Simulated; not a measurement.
## Run report: GaSb, geometry relaxation (part 1 of 3)

- system: GaSb (slab, 4 atoms in the cell)
- method: DFT PBE+D3(BJ), scalar-relativistic, plane waves, PAW, PAW set soft_1, no spin polarisation

The input holds or restrains some coordinates. Forces given for the steps count only the free coordinates. Figures and captions count atoms from 1; the log counts them from 0 in places.

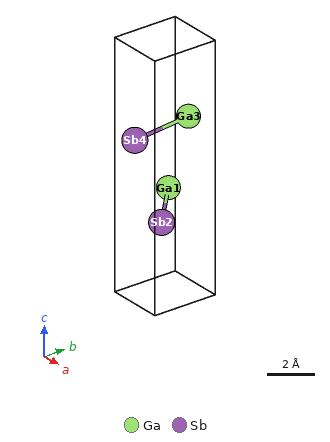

The input geometry (ball-and-stick view of the cell of the calculation, with the vacuum cut short, seen slightly off an axis; atoms are numbered from 1 in the order of the input). An atom can appear more than once, as a periodic image. Near neighbours in the periodic cell (some may lie outside the picture): Ga has 4 Sb at 2.66 to 3.26 Å; Sb has 3 Ga at 2.66 Å; Ga has 3 Sb at 2.64 Å; Sb has 4 Ga at 2.64 to 3.26 Å.

Summary:

- outcome: converged under the restraints of the input
- electrons treated: 56
- free energy: −20535.3188 eV
- work function, top face: 4.18 eV
- work function, bottom face: 4.59 eV
- Fermi energy: 0.099 eV
- gap on the k-point mesh: none (metallic)
- final volume: 309.77 Å³
- work function (upper face): 4.18 eV
- largest force (length of the vector) at the end, held atoms and coordinates included: 0.347 eV/Å
- hardware: 1 thread of Arm Neoverse N1, 24 GiB of memory available, shared host
- wall time: 5.1 min
- peak memory: 0.52 GiB

Input:
```yaml
crystal:
  lattice:
    - [4.3491655207, 0.0, 0.0]
    - [-2.1745827604, 3.7664878262, 0.0]
    - [0.0, 0.0, 18.9102906451]
  atoms:
    - { symbol: Ga, position: [0.3333333333, 0.6666666667, 0.2845499436] }
    - { symbol: Sb, position: [0.6666666667, 0.3333333333, 0.2379656709] }
    - { symbol: Ga, position: [0.6666666667, 0.7777777778, 0.4657660972] }
    - { symbol: Sb, position: [0.3333333333, 1.1111111111, 0.423136991] }
basis:
  ecutwfc: 420
kpoints:
  mp_grid: { grid: [6, 6, 1] }
hamiltonian:
  xc: pbe
  pseudopotentials: { kind: paw, paw: { folder: soft_1 } }
  dispersion: d3bj
scf:
  occupations: { method: gaussian, width: 0.05 }
output:
  forces: true
  eigenvalues: true
  write_density: true
  write_potential: true
  elf: true
  volumetric_format: npy
relax:
  adjacent_minimum: "off"
  f_tol: 0.003
  max_steps: 20
  constraints: [{ site: 1 }, { sites: [0, 2, 3], fix: xy }]
efield:
  axis: 3
  dipole_correction: true
  ramp_width: 0.04
```

Launch command:
```bash
dft run input.yaml --threads 1 --pin off --max-ram 3072MiB --backend cpu --events-out ev --progress --plain --runs-dir out
```

Log:
```
Engine: dft, aarch64-unknown-linux-gnu
Pseudopotentials: kind: paw
Pseudopotential: Ga, paw, valence charge 13, recommended cutoff 420 eV (normal), [file]
Pseudopotential: Sb, paw, valence charge 15, recommended cutoff 420 eV (normal), [file]
Functional definition: PBE
  parameter kappa = 0.804
  parameter beta = 0.06672455060314922
  exchange = pbe_x(kappa = kappa, mu = beta*pi^2/3)
  correlation = pbe_c(beta = beta)
Crystal: 4 atoms, lattice volume = 309.771 Å³
Basis set: ecut = 420 eV, 6069 PW (Γ), exchange–correlation on 60×60×256 points (8 copies of the dense FFT grid, shifted against one another)
Bands: 34, of which v1, the nominal top of the filled ones, is band 28 counted from 1 (27 counted from 0)
Symmetry: 1 space group operations
Space group: P1 (ITA 1), of the structure as read, at distance tolerance 6.8e-5 Å
k-points: 20 of 36 (time reversal used)
Non-local potential: Ga, projectors of the file, l = 0: 2, l = 1: 2, l = 2: 3, l = 3: 1
Non-local potential: Sb, projectors of the file, l = 0: 2, l = 1: 2, l = 2: 2, l = 3: 1
PAW form: soft (Blöchl's): semilocal exchange-correlation on the pseudo side does not see the compensation charge
PAW one-centre angular grid: Ga, 590 points (default); XC on 64 Gauss nodes
PAW one-centre angular grid: Sb, 590 points (default); XC on 64 Gauss nodes
Initial density: superposition of atomic densities (neutral atoms: chi_scale 0, normalization atom)
Initial wavefunctions: pseudopotential atomic-orbital guess
Functional: x = pbe(κ = 0.804, μ = 0.2195149727645171), c = pbe(β = 0.06672455060314922)
iter 1 solved again at ethr=1.81e-3 eV; its pass at ethr=3.10e-3 eV (dr2=1.02e0 eV) is discarded
SCF iter   1: F=—  HF=-20535.406255 eV  |F-HF|=—  |Δ(HF+E_count)|=         —  Δρ=1.51e-2  dr2=1.02e0  ethr=1.81e-3  p=-0.000 e·Å  D=-8.17e-8 V/Å  ΔV_dip=0.00 eV  dr2_dipole=1.32e-1  V_vac-E_F(+/−)=5.48/5.48 eV  ⟨swp⟩=1.1  Hψ=3855  notcnv=0
efield: sawtooth ramp at fractional position 0.8319 (placed from the atoms, in the widest stretch of the axis that holds none; the zero of the levels goes with the place), width 0.0400; the density the first Hamiltonian is built on has a dipole p = -0.000 e·Å; the dipole correction subtracts the counter field D = -8.17e-8 V/Å, which shifts the + side's vacuum level by +0.00 eV against the − side's; the planar-averaged density in the ramp window peaks in size at 3.6e-7 e/Å³
preconditioner: auto → Resta (q_TF=auto, 2.052 Å⁻¹)  ε∞=1.9  [insulator: Δε(μ)=0.238 eV  Ē_g=13.001 eV  σ=0.050 eV  W_gap=1.00  n_scr=54 (ndim 8)  ℏωp=12.7 eV  f_vac=0.575  D(μ)=0.01/eV (n_scr^D=0)  ε∞_Penn≈1.9  vacuum switching on, ρ_ref=1.2e-2 e/Å³]
SCF iter   2: F=—  HF=-20535.503288 eV  |F-HF|=—  |Δ(HF+E_count)|=   9.70e-2  Δρ=9.98e-3  dr2=2.94e0  ethr=1.81e-3  p=0.185 e·Å  D=1.08e-1 V/Å  ΔV_dip=-2.04 eV  dr2_dipole=1.38e0  V_vac-E_F(+/−)=3.62/5.66 eV  ⟨swp⟩=3.6  Hψ=1812  notcnv=0  defer=30  recentre
preconditioner: auto → LDOS  [insulator: Δε(μ)=0.117 eV  Ē_g=13.212 eV  σ=0.050 eV  W_gap=0.90  n_scr=54 (ndim 8)  ℏωp=12.7 eV  f_vac=0.579  D(μ)=0.43/eV (n_scr^D=2)  ε∞_Penn≈1.9  β→1.0]
SCF iter   3: F=—  HF=-20535.304081 eV  |F-HF|=—  |Δ(HF+E_count)|=   1.99e-1  Δρ=9.92e-3  dr2=4.31e-1  ethr=1.81e-3  p=0.017 e·Å  D=9.81e-3 V/Å  ΔV_dip=-0.19 eV  dr2_dipole=6.89e-2  V_vac-E_F(+/−)=5.05/5.24 eV  ⟨swp⟩=3.2  Hψ=1167  notcnv=0  defer=31
SCF iter   4: F=—  HF=-20535.264029 eV  |F-HF|=—  |Δ(HF+E_count)|=   4.01e-2  Δρ=1.99e-3  dr2=1.20e-2  ethr=7.70e-4  p=0.057 e·Å  D=3.30e-2 V/Å  ΔV_dip=-0.62 eV  dr2_dipole=6.38e-5  V_vac-E_F(+/−)=4.17/4.79 eV  ⟨swp⟩=2.6  Hψ=929  notcnv=0  defer=32
SCF iter   5: F=—  HF=-20535.254875 eV  |F-HF|=—  |Δ(HF+E_count)|=   9.15e-3  Δρ=5.59e-4  dr2=7.89e-4  ethr=2.14e-5  p=0.057 e·Å  D=3.30e-2 V/Å  ΔV_dip=-0.62 eV  dr2_dipole=9.26e-5  V_vac-E_F(+/−)=4.17/4.80 eV  ⟨swp⟩=2.0  Hψ=1165  notcnv=0  defer=31
SCF iter   6: F=—  HF=-20535.254982 eV  |F-HF|=—  |Δ(HF+E_count)|=   1.07e-4  Δρ=1.13e-4  dr2=6.36e-5  ethr=1.41e-6  p=0.055 e·Å  D=3.23e-2 V/Å  ΔV_dip=-0.61 eV  dr2_dipole=2.39e-6  V_vac-E_F(+/−)=4.18/4.79 eV  ⟨swp⟩=2.0  Hψ=1010  notcnv=0  defer=31
SCF iter   7: F=—  HF=-20535.255078 eV  |F-HF|=—  |Δ(HF+E_count)|=   9.61e-5  Δρ=3.23e-5  dr2=6.99e-6  ethr=1.14e-7  p=0.055 e·Å  D=3.21e-2 V/Å  ΔV_dip=-0.61 eV  dr2_dipole=6.90e-7  V_vac-E_F(+/−)=4.19/4.79 eV  ⟨swp⟩=2.0  Hψ=1219  notcnv=0  defer=31
SCF iter   8: F=—  HF=-20535.255080 eV  |F-HF|=—  |Δ(HF+E_count)|=   2.16e-6  Δρ=1.07e-5  dr2=5.96e-7  ethr=1.25e-8  p=0.055 e·Å  D=3.21e-2 V/Å  ΔV_dip=-0.61 eV  dr2_dipole=7.39e-8  V_vac-E_F(+/−)=4.18/4.79 eV  ⟨swp⟩=2.8  Hψ=1122  notcnv=0  defer=31
iter 9 did not close the SCF: its close was put off until two iterations running show no level that it waits for move by more than its bar (scf_convergence_deferred on its scf_iter line)
SCF iter   9: F=-20535.255081 eV  HF=-20535.255081 eV  |F-HF|=4.37e-8  |Δ(HF+E_count)|=   4.76e-7  Δρ=3.92e-6  dr2=4.21e-8  ethr=4.02e-10  p=0.055 e·Å  D=3.21e-2 V/Å  ΔV_dip=-0.61 eV  dr2_dipole=7.15e-10  V_vac-E_F(+/−)=4.18/4.79 eV  ⟨swp⟩=18.1  Hψ=5768  notcnv=0
iter 10 did not close the SCF: its close was put off until two iterations running show no level that it waits for move by more than its bar (scf_convergence_deferred on its scf_iter line)
SCF iter  10: F=-20535.255081 eV  HF=-20535.255081 eV  |F-HF|=7.42e-9  |Δ(HF+E_count)|=   6.60e-8  Δρ=1.90e-6  dr2=9.80e-9  ethr=7.51e-11  p=0.055 e·Å  D=3.21e-2 V/Å  ΔV_dip=-0.61 eV  dr2_dipole=1.07e-10  V_vac-E_F(+/−)=4.18/4.79 eV  ⟨swp⟩=8.1  Hψ=4858  notcnv=0
SCF iter  11: F=-20535.255081 eV  HF=-20535.255081 eV  |F-HF|=2.03e-9  |Δ(HF+E_count)|=   1.32e-9  Δρ=4.91e-7  dr2=8.83e-10  ethr=1.75e-11  p=0.055 e·Å  D=3.21e-2 V/Å  ΔV_dip=-0.61 eV  dr2_dipole=5.59e-12  V_vac-E_F(+/−)=4.18/4.79 eV  ⟨swp⟩=6.7  Hψ=4472  notcnv=0
SCF 1 converged in 11 iterations: F = -20535.255081 eV  dr2 = 8.83e-10
  greatest PAW one-centre occupation: 0.995 electrons in one spin orbital (limit 2), on the Sb atom at site 3 (counted from 0), in its partial waves of l = 2
relax step   1: F+E_penalty+E_count = -20535.25508066 eV  Δ(F+E_penalty+E_count) = +0.000e0 eV  max|allowed force component| = 3.030e-1 eV/Å  Δτ_max = 0.0000 Å  (11 SCF iters, dr2 threshold 2.25e-7 eV, accepted)
Initial density: handed on by an earlier stage of this run
Initial wavefunctions: those handed on with the density
iter 1 solved again at ethr=9.88e-5 eV; its pass at ethr=3.10e-3 eV (dr2=5.53e-2 eV) is discarded
SCF iter   1: F=—  HF=-20535.309056 eV  |F-HF|=—  |Δ(HF+E_count)|=         —  Δρ=3.83e-3  dr2=5.71e-2  ethr=9.88e-5  p=0.055 e·Å  D=3.21e-2 V/Å  ΔV_dip=-0.61 eV  dr2_dipole=5.63e-3  V_vac-E_F(+/−)=4.14/4.75 eV  ⟨swp⟩=1.8  Hψ=2908  notcnv=0  defer=28
efield: sawtooth ramp at fractional position 0.8319 (handed on by an earlier solve), width 0.0400; the density the first Hamiltonian is built on has a dipole p = 0.055 e·Å; the dipole correction subtracts the counter field D = 3.21e-2 V/Å, which shifts the + side's vacuum level by -0.61 eV against the − side's; the planar-averaged density in the ramp window peaks in size at 5.2e-6 e/Å³
preconditioner: auto → LDOS  [insulator: Δε(μ)=0.137 eV  Ē_g=13.179 eV  σ=0.050 eV  W_gap=0.94  n_scr=54 (ndim 8)  ℏωp=12.7 eV  f_vac=0.594  D(μ)=0.28/eV (n_scr^D=2)  ε∞_Penn≈1.9  β→1.0]
SCF iter   2: F=—  HF=-20535.310044 eV  |F-HF|=—  |Δ(HF+E_count)|=   9.88e-4  Δρ=1.80e-3  dr2=3.76e-2  ethr=9.88e-5  p=0.041 e·Å  D=2.38e-2 V/Å  ΔV_dip=-0.45 eV  dr2_dipole=8.69e-4  V_vac-E_F(+/−)=4.17/4.62 eV  ⟨swp⟩=3.0  Hψ=1383  notcnv=0  defer=28
SCF iter   3: F=—  HF=-20535.302559 eV  |F-HF|=—  |Δ(HF+E_count)|=   7.48e-3  Δρ=5.00e-4  dr2=2.21e-3  ethr=6.72e-5  p=0.043 e·Å  D=2.49e-2 V/Å  ΔV_dip=-0.47 eV  dr2_dipole=8.84e-6  V_vac-E_F(+/−)=4.24/4.71 eV  ⟨swp⟩=2.5  Hψ=1314  notcnv=0  defer=28
SCF iter   4: F=—  HF=-20535.302208 eV  |F-HF|=—  |Δ(HF+E_count)|=   3.51e-4  Δρ=1.44e-4  dr2=6.14e-5  ethr=3.95e-6  p=0.044 e·Å  D=2.57e-2 V/Å  ΔV_dip=-0.49 eV  dr2_dipole=7.43e-6  V_vac-E_F(+/−)=4.22/4.71 eV  ⟨swp⟩=2.0  Hψ=1240  notcnv=0  defer=32
SCF iter   5: F=—  HF=-20535.302209 eV  |F-HF|=—  |Δ(HF+E_count)|=   1.46e-6  Δρ=4.44e-5  dr2=8.08e-6  ethr=1.10e-7  p=0.044 e·Å  D=2.55e-2 V/Å  ΔV_dip=-0.48 eV  dr2_dipole=7.03e-7  V_vac-E_F(+/−)=4.22/4.70 eV  ⟨swp⟩=2.0  Hψ=1008  notcnv=0  defer=32
SCF iter   6: F=-20535.302208 eV  HF=-20535.302208 eV  |F-HF|=5.19e-7  |Δ(HF+E_count)|=   1.41e-6  Δρ=1.62e-5  dr2=5.83e-7  ethr=1.02e-8  p=0.044 e·Å  D=2.55e-2 V/Å  ΔV_dip=-0.48 eV  dr2_dipole=6.36e-8  V_vac-E_F(+/−)=4.22/4.70 eV  ⟨swp⟩=17.6  Hψ=7103  notcnv=0
SCF 2 converged in 6 iterations: F = -20535.302208 eV  dr2 = 5.83e-7
relax step   2: F+E_penalty+E_count = -20535.30220829 eV  Δ(F+E_penalty+E_count) = -4.713e-2 eV  max|allowed force component| = 1.849e-1 eV/Å  Δτ_max = 0.1932 Å  (6 SCF iters, dr2 threshold 5.74e-6 eV, accepted)
SCF iter   1: F=—  HF=-20535.302318 eV  |F-HF|=—  |Δ(HF+E_count)|=         —  Δρ=5.67e-3  dr2=7.35e-2  ethr=1.41e-3  p=0.044 e·Å  D=2.55e-2 V/Å  ΔV_dip=-0.48 eV  dr2_dipole=9.39e-4  V_vac-E_F(+/−)=4.12/4.60 eV  ⟨swp⟩=5.7  Hψ=2102  notcnv=0  defer=22
efield: sawtooth ramp at fractional position 0.8319 (handed on by an earlier solve), width 0.0400; the density the first Hamiltonian is built on has a dipole p = 0.044 e·Å; the dipole correction subtracts the counter field D = 2.55e-2 V/Å, which shifts the + side's vacuum level by -0.48 eV against the − side's; the planar-averaged density in the ramp window peaks in size at 1.8e-6 e/Å³
preconditioner: auto → LDOS  [insulator: Δε(μ)=0.088 eV  Ē_g=13.155 eV  σ=0.050 eV  W_gap=0.78  n_scr=54 (ndim 8)  ℏωp=12.7 eV  f_vac=0.600  D(μ)=0.85/eV (n_scr^D=4)  ε∞_Penn≈1.9  β→1.0]
SCF iter   2: F=—  HF=-20535.302378 eV  |F-HF|=—  |Δ(HF+E_count)|=   5.99e-5  Δρ=1.97e-3  dr2=3.33e-2  ethr=1.31e-4  p=0.036 e·Å  D=2.13e-2 V/Å  ΔV_dip=-0.40 eV  dr2_dipole=2.50e-4  V_vac-E_F(+/−)=4.07/4.47 eV  ⟨swp⟩=3.0  Hψ=1577  notcnv=0  defer=31
SCF iter   3: F=—  HF=-20535.296256 eV  |F-HF|=—  |Δ(HF+E_count)|=   6.12e-3  Δρ=7.45e-4  dr2=5.05e-3  ethr=5.95e-5  p=0.033 e·Å  D=1.95e-2 V/Å  ΔV_dip=-0.37 eV  dr2_dipole=1.69e-4  V_vac-E_F(+/−)=4.17/4.54 eV  ⟨swp⟩=2.6  Hψ=1332  notcnv=0  defer=31
SCF iter   4: F=—  HF=-20535.295127 eV  |F-HF|=—  |Δ(HF+E_count)|=   1.13e-3  Δρ=1.75e-4  dr2=2.52e-4  ethr=9.02e-6  p=0.035 e·Å  D=2.07e-2 V/Å  ΔV_dip=-0.39 eV  dr2_dipole=4.18e-6  V_vac-E_F(+/−)=4.14/4.53 eV  ⟨swp⟩=2.0  Hψ=1009  notcnv=0  defer=31
SCF iter   5: F=—  HF=-20535.295180 eV  |F-HF|=—  |Δ(HF+E_count)|=   5.30e-5  Δρ=6.13e-5  dr2=1.01e-5  ethr=4.51e-7  p=0.035 e·Å  D=2.05e-2 V/Å  ΔV_dip=-0.39 eV  dr2_dipole=3.06e-7  V_vac-E_F(+/−)=4.14/4.53 eV  ⟨swp⟩=2.0  Hψ=1236  notcnv=0  defer=31
iter 6 did not close the SCF: its close was put off until two iterations running show no level that it waits for move by more than its bar (scf_convergence_deferred on its scf_iter line)
SCF iter   6: F=-20535.295179 eV  HF=-20535.295178 eV  |F-HF|=5.63e-7  |Δ(HF+E_count)|=   1.49e-6  Δρ=1.90e-5  dr2=1.08e-6  ethr=3.81e-9  p=0.035 e·Å  D=2.05e-2 V/Å  ΔV_dip=-0.39 eV  dr2_dipole=1.84e-7  V_vac-E_F(+/−)=4.14/4.53 eV  ⟨swp⟩=17.9  Hψ=7191  notcnv=0
iter 7 did not close the SCF: its close was put off until two iterations running show no level that it waits for move by more than its bar (scf_convergence_deferred on its scf_iter line)
SCF iter   7: F=-20535.295180 eV  HF=-20535.295179 eV  |F-HF|=2.50e-7  |Δ(HF+E_count)|=   1.16e-6  Δρ=5.92e-6  dr2=8.92e-8  ethr=1.92e-9  p=0.035 e·Å  D=2.06e-2 V/Å  ΔV_dip=-0.39 eV  dr2_dipole=4.04e-9  V_vac-E_F(+/−)=4.14/4.53 eV  ⟨swp⟩=10.4  Hψ=5265  notcnv=0
SCF iter   8: F=-20535.295180 eV  HF=-20535.295180 eV  |F-HF|=3.24e-8  |Δ(HF+E_count)|=   2.48e-7  Δρ=1.64e-6  dr2=7.58e-9  ethr=1.59e-10  p=0.035 e·Å  D=2.05e-2 V/Å  ΔV_dip=-0.39 eV  dr2_dipole=1.54e-10  V_vac-E_F(+/−)=4.14/4.53 eV  ⟨swp⟩=8.8  Hψ=4833  notcnv=0
SCF 3 converged in 8 iterations: F = -20535.295180 eV  dr2 = 7.58e-9
  greatest PAW one-centre occupation: 0.996 electrons in one spin orbital (limit 2), on the Sb atom at site 3 (counted from 0), in its partial waves of l = 2
relax step   3: F+E_penalty+E_count = -20535.29517961 eV  Δ(F+E_penalty+E_count) = +7.029e-3 eV  max|allowed force component| = 3.958e-1 eV/Å  Δτ_max = 0.1932 Å  (8 SCF iters, dr2 threshold 2.14e-6 eV, rejected (line search))
```
